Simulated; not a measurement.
La7CaGa8O24: several calculations on one system

Part 1: Relaxation

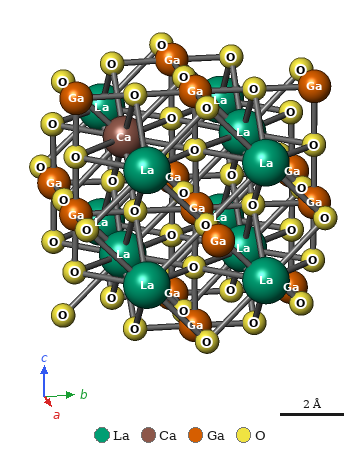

Starting structure of a defect cell of composition La₇CaGa₈O₂₄ (cell charge −1). The picture is a ball-and-stick view of the atoms within 5.8 Å of the atom that moves most (axes of the cell of the calculation), seen slightly off an axis.

Theory: DFT, PBEsol, PAW, plane waves.

The input:
```yaml
crystal:
  lattice:
    - [7.729308, 0.000000, 0.000000]
    - [0.000000, 7.729308, 0.000000]
    - [0.000000, 0.000000, 7.729308]
  atoms:
    - { symbol: La, position: [0.005609, 0.999721, 0.998345] }
    - { symbol: La, position: [0.996847, 0.001119, 0.499424] }
    - { symbol: La, position: [0.998745, 0.501093, 0.002366] }
    - { symbol: La, position: [0.005664, 0.500207, 0.495441] }
    - { symbol: La, position: [0.503344, 0.000705, 0.999537] }
    - { symbol: La, position: [0.503300, 0.997137, 0.495625] }
    - { symbol: La, position: [0.494179, 0.496209, 0.998025] }
    - { symbol: Ca, position: [0.497079, 0.500707, 0.500770] }
    - { symbol: Ga, position: [0.246426, 0.255141, 0.247939] }
    - { symbol: Ga, position: [0.248981, 0.249288, 0.752577] }
    - { symbol: Ga, position: [0.249456, 0.753075, 0.247506] }
    - { symbol: Ga, position: [0.250620, 0.747793, 0.752058] }
    - { symbol: Ga, position: [0.748539, 0.251040, 0.249613] }
    - { symbol: Ga, position: [0.754638, 0.250939, 0.747982] }
    - { symbol: Ga, position: [0.749085, 0.757912, 0.249561] }
    - { symbol: Ga, position: [0.753121, 0.750277, 0.751435] }
    - { symbol: O, position: [0.252319, 0.251661, 0.999659] }
    - { symbol: O, position: [0.251039, 0.248152, 0.501141] }
    - { symbol: O, position: [0.251473, 0.747701, 0.001850] }
    - { symbol: O, position: [0.251091, 0.747245, 0.501007] }
    - { symbol: O, position: [0.747136, 0.245443, 0.003209] }
    - { symbol: O, position: [0.748905, 0.250135, 0.496586] }
    - { symbol: O, position: [0.750842, 0.747342, 0.000010] }
    - { symbol: O, position: [0.743734, 0.752001, 0.499684] }
    - { symbol: O, position: [0.001029, 0.248999, 0.251489] }
    - { symbol: O, position: [0.000940, 0.251632, 0.749019] }
    - { symbol: O, position: [0.998828, 0.750488, 0.247108] }
    - { symbol: O, position: [0.000507, 0.753205, 0.748470] }
    - { symbol: O, position: [0.500296, 0.248232, 0.244798] }
    - { symbol: O, position: [0.498056, 0.245137, 0.750624] }
    - { symbol: O, position: [0.504168, 0.749536, 0.250575] }
    - { symbol: O, position: [0.498972, 0.753023, 0.742586] }
    - { symbol: O, position: [0.251701, 0.999289, 0.247328] }
    - { symbol: O, position: [0.247433, 0.998446, 0.750864] }
    - { symbol: O, position: [0.249941, 0.500625, 0.244659] }
    - { symbol: O, position: [0.251817, 0.498046, 0.747592] }
    - { symbol: O, position: [0.748362, 0.994308, 0.253907] }
    - { symbol: O, position: [0.750075, 0.999158, 0.748498] }
    - { symbol: O, position: [0.748027, 0.499402, 0.251729] }
    - { symbol: O, position: [0.749498, 0.499076, 0.749080] }
  symmetry: { detect: false }
kpoints:
  mp_grid: { grid: [1, 1, 1], shift: [0.25, 0.25, 0.25] }
hamiltonian:
  xc: pbesol
total_charge: -1
scf:
  occupations: { method: fermi_dirac, width: 0.01 }
relax:
  f_tol: 0.03
  max_steps: 80
  escape_saddle: false
  adjacent_minimum: "off"
output:
  forces: true
  eigenvalues: true
  populations: true
  charged_corrections: { epsilon: 27 }
```

Launched with:
```bash
dft run in.yaml --threads 8 --pin off --max-ram 118750MiB --runs-dir r --events-out ev --progress --plain --backend cuda --devices 0,
```

> What does the optimiser find from here?

The energy falls by 2.938 eV per cell of the calculation in 10 geometry steps. Largest force component: 2.2 eV/Å at the start, 0.021 eV/Å at the end. The largest moves, 0.47 Å, are those of O24 and O31. O31 goes along [0 −3 2]. By element the largest moves are O 0.47 Å, Ca 0.23 Å, La 0.23 Å, Ga 0.09 Å. The lattice vectors keep their values. Near-neighbour distances that change, for instance: La6–O24 2.654 → 3.270 Å, Ca8–O39 2.733 → 3.316 Å, La2–O22 2.716 → 3.292 Å, Ca8–O35 2.751 → 3.286 Å. Bond angles that change, for instance: Ga13–O39–Ga15 179.0° → 153.0°, Ga9–O35–Ga11 178.3° → 154.3°, Ga13–O22–Ga14 178.7° → 154.7°. The run took 9.9 s on 1 × NVIDIA GB300 Max-Q with 8 threads of Arm Neoverse-V2, peak memory 1.9 GiB.

The structure at the end:

```
CELL_PARAMETERS angstrom
7.72931 0.00000 0.00000
0.00000 7.72931 0.00000
0.00000 0.00000 7.72931
ATOMIC_POSITIONS crystal
La 0.00095 0.98806 0.98331
La 0.99981 0.97997 0.48885
La 0.00104 0.48310 0.98460
La 0.00079 0.48817 0.47919
La 0.49942 0.00915 0.01504
La 0.49915 0.02165 0.51102
La 0.49926 0.51554 0.01105
Ca 0.49978 0.51471 0.52646
Ga 0.25200 0.25122 0.25089
Ga 0.25187 0.25287 0.74606
Ga 0.25361 0.74662 0.25214
Ga 0.25269 0.74857 0.74696
Ga 0.74804 0.25122 0.25104
Ga 0.74835 0.25286 0.74628
Ga 0.74626 0.74641 0.25236
Ga 0.74757 0.74840 0.74746
O 0.20899 0.22256 0.99723
O 0.29516 0.28198 0.49896
O 0.28900 0.77627 0.00104
O 0.20667 0.72437 0.49833
O 0.79107 0.21593 0.99840
O 0.70587 0.28799 0.49847
O 0.71134 0.78263 0.00042
O 0.79351 0.71797 0.49974
O 0.99977 0.21731 0.29247
O 0.99985 0.29024 0.71506
O 0.99950 0.79070 0.21921
O 0.99994 0.72380 0.79090
O 0.50022 0.27323 0.19778
O 0.50036 0.20848 0.78301
O 0.50006 0.69872 0.28296
O 0.50037 0.78210 0.70692
O 0.28937 0.00006 0.27630
O 0.21299 0.99978 0.72179
O 0.20665 0.49771 0.21893
O 0.28666 0.50157 0.77955
O 0.71071 0.99901 0.28326
O 0.78634 0.00062 0.71574
O 0.79218 0.49845 0.21300
O 0.71461 0.50065 0.78746
```

After the run, drawn alike:

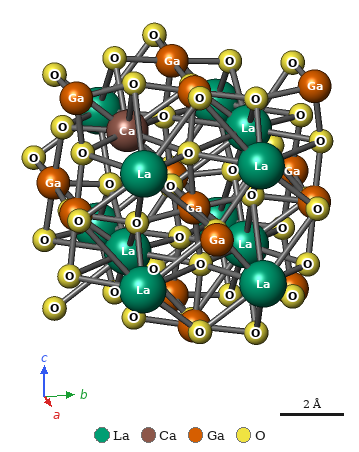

Limits of the set-up: the periodic images lie only 7.7 Å apart, so the values are limited by the cell's size; the cell is charged, on a uniform background, and energies carry no finite-size correction.

Part 2: Relaxation

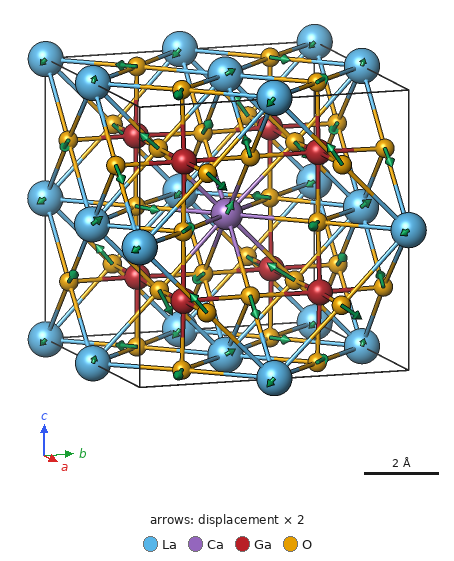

A relaxation of a defect cell of composition La7CaGa8O24. The starting structure is drawn; green arrows show the displacements, 2 times their true length.

A ball-and-stick model of the cell of the calculation, seen slightly off an axis.

Theory: DFT, PBEsol, PAW, plane waves.

The input:
```yaml
crystal:
  lattice:
    - [7.729308, 0.000000, 0.000000]
    - [0.000000, 7.729308, 0.000000]
    - [0.000000, 0.000000, 7.729308]
  atoms:
    - { symbol: La, position: [0.005609, 0.999721, 0.998345] }
    - { symbol: La, position: [0.996847, 0.001119, 0.499424] }
    - { symbol: La, position: [0.998745, 0.501093, 0.002366] }
    - { symbol: La, position: [0.005664, 0.500207, 0.495441] }
    - { symbol: La, position: [0.503344, 0.000705, 0.999537] }
    - { symbol: La, position: [0.503300, 0.997137, 0.495625] }
    - { symbol: La, position: [0.494179, 0.496209, 0.998025] }
    - { symbol: Ca, position: [0.497079, 0.500707, 0.500770], spin: 1 }
    - { symbol: Ga, position: [0.246426, 0.255141, 0.247939] }
    - { symbol: Ga, position: [0.248981, 0.249288, 0.752577] }
    - { symbol: Ga, position: [0.249456, 0.753075, 0.247506] }
    - { symbol: Ga, position: [0.250620, 0.747793, 0.752058] }
    - { symbol: Ga, position: [0.748539, 0.251040, 0.249613] }
    - { symbol: Ga, position: [0.754638, 0.250939, 0.747982] }
    - { symbol: Ga, position: [0.749085, 0.757912, 0.249561] }
    - { symbol: Ga, position: [0.753121, 0.750277, 0.751435] }
    - { symbol: O, position: [0.252319, 0.251661, 0.999659] }
    - { symbol: O, position: [0.251039, 0.248152, 0.501141] }
    - { symbol: O, position: [0.251473, 0.747701, 0.001850] }
    - { symbol: O, position: [0.251091, 0.747245, 0.501007] }
    - { symbol: O, position: [0.747136, 0.245443, 0.003209] }
    - { symbol: O, position: [0.748905, 0.250135, 0.496586] }
    - { symbol: O, position: [0.750842, 0.747342, 0.000010] }
    - { symbol: O, position: [0.743734, 0.752001, 0.499684] }
    - { symbol: O, position: [0.001029, 0.248999, 0.251489] }
    - { symbol: O, position: [0.000940, 0.251632, 0.749019] }
    - { symbol: O, position: [0.998828, 0.750488, 0.247108] }
    - { symbol: O, position: [0.000507, 0.753205, 0.748470] }
    - { symbol: O, position: [0.500296, 0.248232, 0.244798] }
    - { symbol: O, position: [0.498056, 0.245137, 0.750624] }
    - { symbol: O, position: [0.504168, 0.749536, 0.250575] }
    - { symbol: O, position: [0.498972, 0.753023, 0.742586] }
    - { symbol: O, position: [0.251701, 0.999289, 0.247328] }
    - { symbol: O, position: [0.247433, 0.998446, 0.750864] }
    - { symbol: O, position: [0.249941, 0.500625, 0.244659] }
    - { symbol: O, position: [0.251817, 0.498046, 0.747592] }
    - { symbol: O, position: [0.748362, 0.994308, 0.253907] }
    - { symbol: O, position: [0.750075, 0.999158, 0.748498] }
    - { symbol: O, position: [0.748027, 0.499402, 0.251729] }
    - { symbol: O, position: [0.749498, 0.499076, 0.749080] }
  symmetry: { detect: false }
kpoints:
  mp_grid: { grid: [1, 1, 1], shift: [0.25, 0.25, 0.25] }
hamiltonian:
  xc: pbesol
magnetization:
  spin_polarized: true
scf:
  occupations: { method: fermi_dirac, width: 0.01 }
relax:
  f_tol: 0.03
  max_steps: 80
  escape_saddle: false
  adjacent_minimum: "off"
output:
  forces: true
  eigenvalues: true
  populations: true
```

Command:
```bash
dft run in.yaml --threads 7 --pin off --max-ram 13300MiB --runs-dir r --events-out ev --progress --plain
```

### Describe the change and its energy.

The energy falls by 2.563 eV per cell of the calculation in 8 accepted moves (9 points after the start). The largest force component goes from 2.1 to 0.017 eV/Å. The line search rejected the trial step at point 8 of the run, counted from 0. O31 moves most: 0.47 Å along [0 −3 2]. Largest moves by element: O 0.47 Å, Ca 0.21 Å, La 0.20 Å, Ga 0.09 Å. The cell doesn't change. Among the contacts that change: La6–O24 2.654 → 3.232 Å, Ca8–O39 2.733 → 3.286 Å, La2–O22 2.716 → 3.236 Å, Ca8–O35 2.751 → 3.269 Å. Bond angles that change, for instance: Ga13–O39–Ga15 179.0° → 154.1°, Ga10–O30–Ga14 177.7° → 154.1°, Ga9–O35–Ga11 178.3° → 154.8°.

Limits of the set-up: the periodic images lie only 7.7 Å apart, so the values are limited by the cell's size.

Part 3: Defect

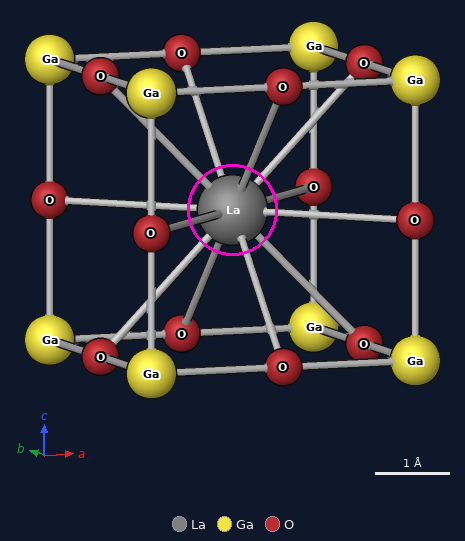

Perfect LaGaO$_{3}$. A ball-and-stick model of the atoms within 3.8 Å of one point, seen slightly off an axis.

All numbers below come from DFT, PBEsol, PAW, plane waves. (plane-wave cutoff 420 eV; k-point mesh 1 × 1 × 1; mesh shifted by (0.25, 0.25, 0.25); no spin polarisation) Fermi-Dirac smearing of 0.01 eV. A uniform background neutralises the charged cell. The axes drawn are those of the host's conventional cell.

A lanthanum atom is replaced by calcium at the ringed place, in charge state −1. The supercell has 40 sites, and the atoms are relaxed at the host's cell.

### Predict the relaxed surroundings of the defect.

In the host the La atom has 12 O at 2.73 Å; the Ca atom ends with 8 O at 2.36 to 2.79 Å. Of the host's atoms, an oxygen atom moves furthest from its site, by 0.48 Å. The Ca atom itself moves about 0.24 Å from where it was put, the exact value depending on how a shift of the host is counted.

The relaxed defect, seen from the same direction:

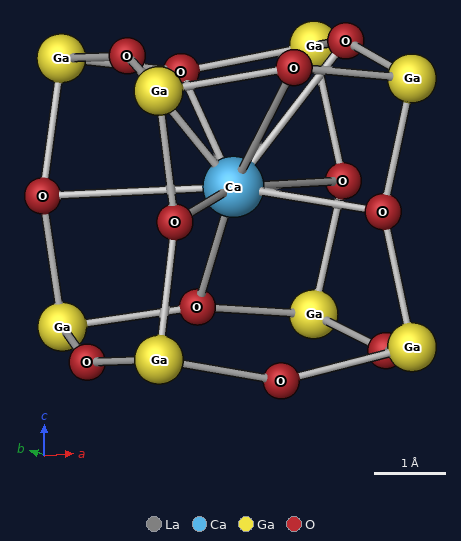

Limits of the set-up: the periodic images lie only 7.7 Å apart, so the values are limited by the cell's size; the cell is charged, on a uniform background, and energies carry no finite-size correction.
